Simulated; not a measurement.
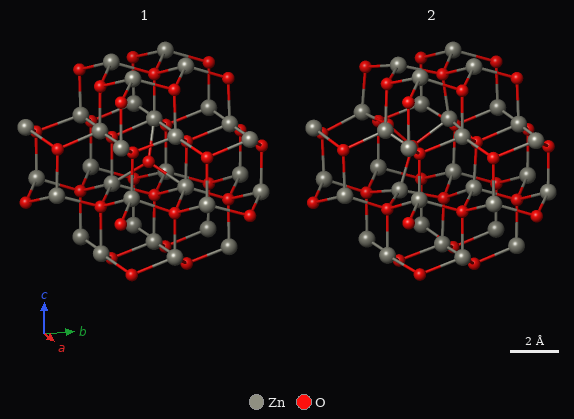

Two geometries of a defect cell of composition Zn$_{48}$O$_{49}$, drawn at one scale. One is the start of a relaxation, the other its converged end. The picture is a ball-and-stick view of the atoms within 5.8 Å of the atom that moves most (axes of the cell of the calculation (origin shifted)), seen slightly off an axis.

Level of theory: DFT, PBEsol, PAW, plane waves. (plane-wave cutoff 420 eV; k-point mesh 1 × 1 × 1; mesh shifted by (0.25, 0.25, 0.25); no spin polarisation; atoms relaxed in a fixed cell; force threshold 0.03 eV/Å; at most 80 steps)

### Which one is relaxed?

Structure 2 is the relaxed one. After 17 accepted moves (20 points after the start) the energy has fallen by 4.380 eV per cell of the calculation. The largest force component goes from 4.3 to 0.0047 eV/Å. The line search rejected the trial steps at points 4, 13 of the run. 1 step only repeated the SCF at the same geometry. The largest move is that of an O atom, 1.27 Å roughly along [−3 −2 2]. By element the largest moves are O 1.27 Å, Zn 0.34 Å. The cell stays as it was. Some distances before and after: O–Zn 1.877 → 3.155 Å, O–Zn 1.994 → 2.887 Å, O–Zn 1.965 → 2.665 Å, O–O 1.873 → 1.459 Å. New bonds form, among them: O–O (1.87 → 1.46 Å). Bonds break, among them: O–Zn (1.88 → 3.16 Å), O–Zn (1.97 → 2.67 Å), O–Zn (1.99 → 2.89 Å). Among the angles between lasting bonds that change: O–Zn–O 152.1° → 110.3°, O–Zn–O 57.3° → 96.3°, Zn–O–Zn 108.8° → 141.4°. The run took 20 s on 1 × NVIDIA GB200 with 8 threads of Arm Neoverse-V2, peak memory 2 GiB.
